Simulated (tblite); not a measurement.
## Frequency calculation, with input and output: CH5NSSi

System: CH5NSSi.
Method: GFN1-xTB, R-SCC (tblite 0.8.0).

The geometry was optimised with GFN1-xTB.

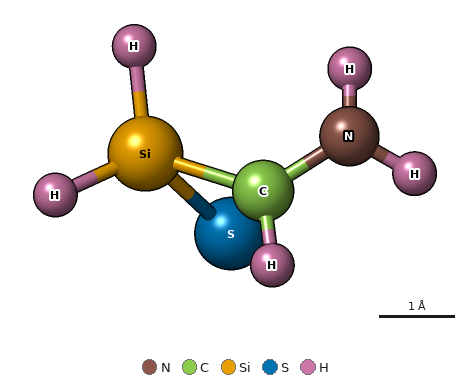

The structure as given in the input (ball-and-stick view, seen at a tilt). Bond lengths as drawn: C–H 1.09 Å, C–N 1.37 Å, C–Si 1.87 Å, H–N 1.01 Å, H–Si 1.45 Å and S–Si 2.02 Å.

The input (script.py)
```python
import json
import numpy as np
from tblite.interface import Calculator
from tblite.interface import symbols_to_numbers
from ase.data import atomic_masses

symbols = list(map(str, np.loadtxt("molecule.xyz", skiprows=2, usecols=0, dtype=str, ndmin=1)))
numbers = np.array(symbols_to_numbers(symbols))
positions = np.loadtxt("molecule.xyz", skiprows=2, usecols=(1, 2, 3), ndmin=2) / 0.529177210903

tb = Calculator("GFN1-xTB", numbers, positions, charge=0, uhf=0)
tb.set("verbosity", 0)
tb.set("accuracy", 0.01)
wfn = tb.singlepoint()
h = 0.005  # bohr
n = positions.size
H, D = np.zeros((n, n)), np.zeros((n, 3))
for a in range(n):
    g, d = [], []
    for sign in (1, -1):
        x = positions.ravel().copy()
        x[a] += sign * h
        tb.update(x.reshape(-1, 3))
        y = tb.singlepoint()
        g.append(y.get('gradient').ravel())
        d.append(y.get('dipole'))
    H[a], D[a] = (g[0] - g[1]) / (2 * h), (d[0] - d[1]) / (2 * h)
mass = np.repeat(atomic_masses[numbers], 3)
H = (H + H.T) / 2 / np.sqrt(np.outer(mass, mass))
# project out translations and rotations
com = positions - atomic_masses[numbers] @ positions / atomic_masses[numbers].sum()
T = [np.tile(v, len(numbers)) for v in np.eye(3)] + [np.cross(com, v).ravel() for v in np.eye(3)]
U, sv, _ = np.linalg.svd((np.array(T) * np.sqrt(mass)).T)
Q = U[:, (sv > 1e-3 * sv.max()).sum():]
w, V = np.linalg.eigh(Q.T @ H @ Q)
freq = np.sign(w) * np.sqrt(np.abs(w)) * 5140.487
inten = (((Q @ V).T / np.sqrt(mass)) @ D) ** 2
inten = inten.sum(axis=1) * 974.88
print(f"E = {wfn.get('energy'):.8f} Eh, max gradient {np.abs(wfn.get('gradient')).max():.2e} Eh/bohr")
print("mode   frequency/cm^-1   IR/(km/mol)")
for i, (v, s) in enumerate(zip(freq, inten), 1):
    print(f"{i:4d} {v:14.2f} {s:14.3f}")
zpe = freq[freq > 0].sum() / 2 / 219474.63
print(f"imaginary modes: {(freq < -10).sum()}, zero-point energy {zpe:.6f} Eh = {zpe * 627.5095:.4f} kcal/mol")
out = {k: np.asarray(wfn.get(k)).tolist() for k in ("energy", "gradient", "charges", "dipole", "orbital-energies", "orbital-occupations")}
out.update(symbols=symbols, positions=(positions * 0.529177210903).tolist(), frequencies=freq.tolist(), intensities=inten.tolist(), zpe=zpe)
json.dump(out, open("results.json", "w"))
```

File molecule.xyz
```
9

N      0.124088     1.479114     0.384947
C      0.432888     0.342636    -0.312506
Si    -0.062560    -1.409324     0.102940
S     -1.406512    -0.635405    -1.183574
H     -0.447493     1.357702     1.206556
H     -0.115813     2.297282    -0.153657
H      0.971521     0.582451    -1.230894
H      0.893396    -2.411839    -0.313965
H     -0.389515    -1.602616     1.500162
```

Run as:
```bash
python script.py
```

Output
```
E = -13.57463241 Eh, max gradient 1.67e-05 Eh/bohr
mode   frequency/cm^-1   IR/(km/mol)
   1          78.24        194.288
   2         204.27         18.961
   3         317.00         23.240
   4         448.03         25.516
   5         515.63        121.775
   6         546.07         34.301
   7         621.97        215.107
   8         659.61        106.803
   9         681.86        509.823
  10         766.19         59.493
  11         883.57         33.861
  12         905.29        338.502
  13        1072.72          5.070
  14        1243.90        144.644
  15        1353.18         69.959
  16        1534.72        115.140
  17        2216.54        347.768
  18        2234.91        150.662
  19        3030.15         18.846
  20        3476.69          4.971
  21        3561.41          2.213
imaginary modes: 0, zero-point energy 0.060034 Eh = 37.6720 kcal/mol
```

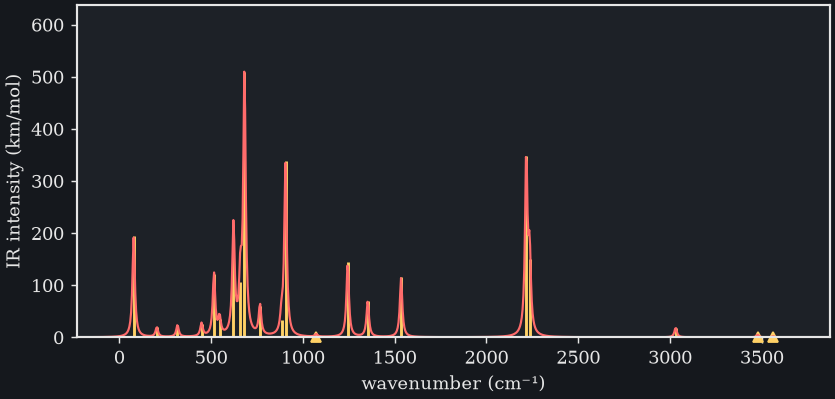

Harmonic infrared spectrum, unscaled: sticks (degenerate modes added up, dark ones marked on the axis) with a Lorentzian envelope of 16 cm⁻¹ full width, scaled to the tallest stick. 21 modes from 78 to 3561 cm⁻¹, none imaginary. The strongest line is at 682 cm⁻¹ (510 km/mol).

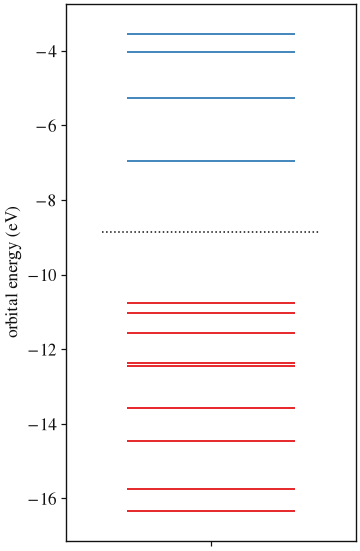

Orbital energies near the frontier; the dotted line parts filled from empty levels, and levels within 0.02 eV of each other stand side by side. Highest filled −10.77 eV, lowest empty −6.95 eV, 3.82 eV apart.

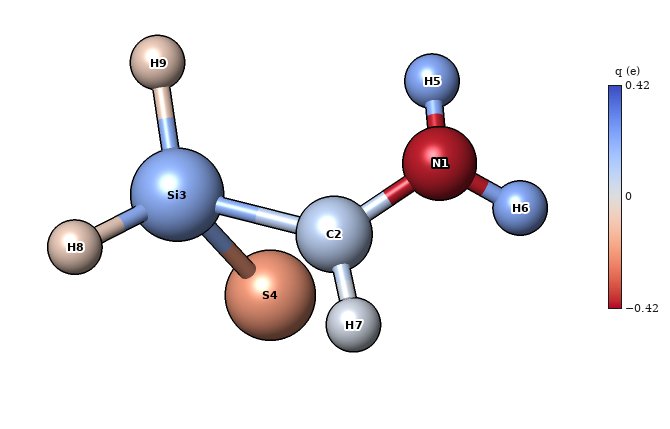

Mulliken charges, as the colour of each atom (ball-and-stick view, seen at a tilt; atoms are numbered from 1 in the order of the input). By element: N −0.40, C +0.09, Si +0.20, S −0.20 and H −0.07 to +0.22 e.

Summary

| quantity | value |
| --- | --- |
| outcome | converged |
| total energy | −13.574632 hartree |
| basis functions | 36 |
| largest force | 0.001 eV/Å |
| HOMO | −10.77 eV |
| LUMO | −6.95 eV |
| zero-point energy | 0.060034 hartree |
| dipole moment | 2.36 D |
| wavenumbers, lowest and highest | 78 and 3561 cm⁻¹ |
| hardware | 1 thread of Intel Xeon @ 2.50GHz (Skylake/Cascade Lake), 189 GiB of memory available, shared host |
| wall time | 1.4 s |
| peak memory | 0.067 GiB |
